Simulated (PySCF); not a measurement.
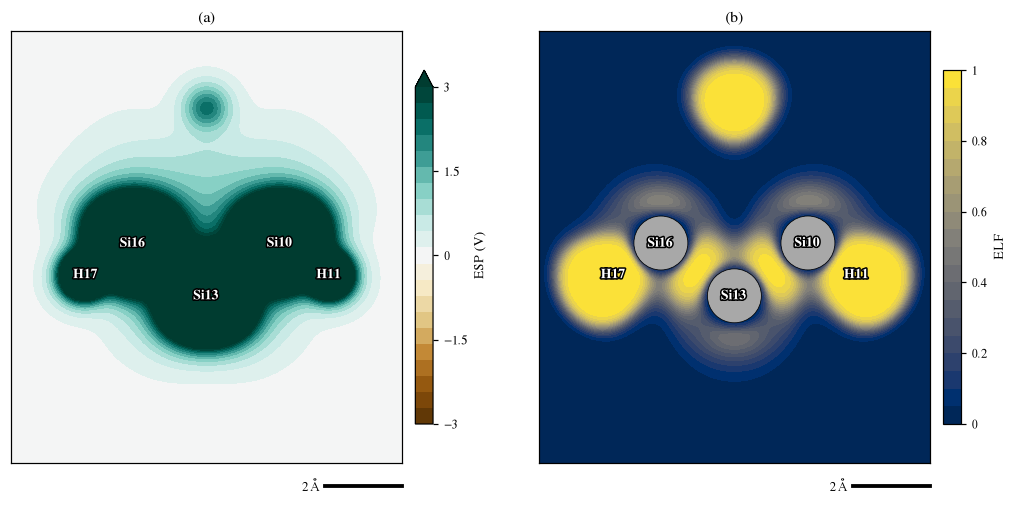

*H12Si6. (a) electrostatic potential; (b) electron localisation function on the plane of atoms Si10, Si13 and Si16. Grey discs cover the atomic cores in the ELF map.*

Geometry: PBE0-D3(BJ)/def2-SVP.

These are results of PBE0/pcSseg-1, SCF density, gas phase, non-relativistic in PySCF, not measurements.

Input

```
{"job": {"kind": "nmr", "xc": "PBE0", "basis": "pcSseg-1"}, "charge": 0, "multiplicity": 1}
Si     1.239157    -0.750685    -1.699748
H      2.035990    -1.790152    -2.426021
H      1.225456     0.501051    -2.522499
Si    -0.972006    -1.471195    -1.374211
H     -0.968653    -2.643421    -0.441494
H     -1.594668    -1.893702    -2.668789
Si    -2.191138     0.274662    -0.386918
H     -2.091997     1.491752    -1.254381
H     -3.635214    -0.095853    -0.246676
Si    -1.244865     0.754409     1.707549
H     -2.042006     1.795096     2.431229
H     -1.232690    -0.496338     2.531996
Si     0.967019     1.472908     1.383114
H      0.962900     2.645753     0.450939
H      1.590767     1.894826     2.677310
Si     2.184450    -0.274022     0.395582
H      3.629798     0.092382     0.257302
H      2.081410    -1.490550     1.263437
```

Command:

```sh
OMP_NUM_THREADS=1 python probes_run.py task.json out
```

> What does the map show?

- The section cuts through Si and H sites.
- Si–Si (2.35 Å): the ELF peaks at about 1 between the atoms, as expected for a covalent bond.
- Si–H (1.50 Å): the ELF climbs to about 1 towards the hydrogen, as it does in any bond to H.
- The potential has no marked negative region in this plane.

Cost: the PBE0/pcSseg-1 NMR shielding run behind this (18 atoms in its input) took 2.1 min (wall time) on one thread of Intel Xeon at 2.5 GHz, with a peak memory of 1.2 GiB. The host was shared with other jobs.
